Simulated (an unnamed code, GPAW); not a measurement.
# Polarising 2H-MoTe2 bilayer, 2H (AA') with a field along the normal

The dipole of the cell at several fields, atoms fixed. What does the strongest field give, and what length does the slope stand for?

Set-up. GPAW 26.7.0, plane waves (400 eV), PAW setups, PBE, 9×9 mesh, a dipole layer in the vacuum; geometry relaxed without an applied field with the unnamed code. The cell's area is 10.61 Å², and e/ε0 = 180.95 V Å.

The runs, one held back:

| field (V/Å) | dipole (e Å) |
| --- | --- |
| −0.2 | −0.1483 |
| −0.1 | −0.0741 |
| −0.05 | −0.0371 |
| 0.05 | 0.0371 |
| 0.1 | 0.0741 |
| 0.2 | 0.1483 |
| 0.3 | ? |

Q: What is the dipole at 0.3 V/Å?

Worked answer. A line through the 6 points has the slope α = 0.741 e Å per V/Å and the intercept p₀ = −0.0000 e Å (r.m.s. residual 3.1e−05). At 0.3 V/Å it gives p = −0.0000 + 0.741 × 0.3 = 0.2224 e Å; the run gives 0.2225 e Å, so the response stays linear to 0.1 % of the induced part. Dividing by ε0 and the area: α/(ε0 A) = 0.741 × 180.95 / 10.61 = 12.64 Å, against 10.48 Å between the outer nuclei. For a gapped layer this length is t(1 − 1/ε), so it fixes ε only once a thickness t is chosen.

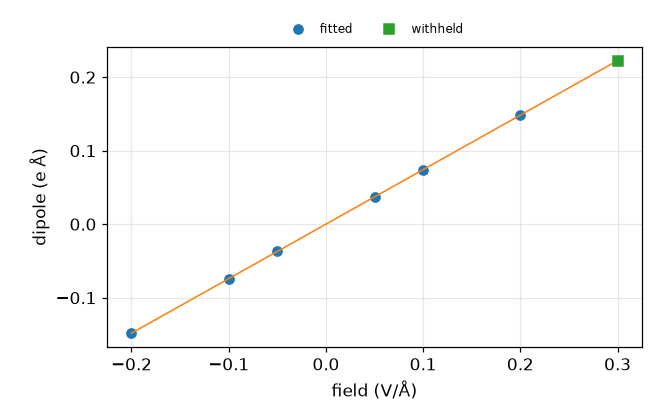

The line and the withheld run.

Caveats: This is the electronic response alone; ions that move would add to it in polar layers. No run was spin-polarised, so magnetic states weren't tested. Spin-orbit coupling is left out, which matters for the heavier atoms here.

Wall times in the study that this comes from, which may hold more runs than are used here (Te2Mo, 6 atoms), on shared hosts:

| program | run | level | k-mesh | cutoff | hardware | runs | wall time |
| --- | --- | --- | --- | --- | --- | --- | --- |
| unnamed code | cell relaxation | PBE+D3(BJ) | 9×9×1 | 420 eV | 4 threads of Intel Xeon Platinum 8375C at 2.90GHz (Ice Lake) | 1 | 25 s |
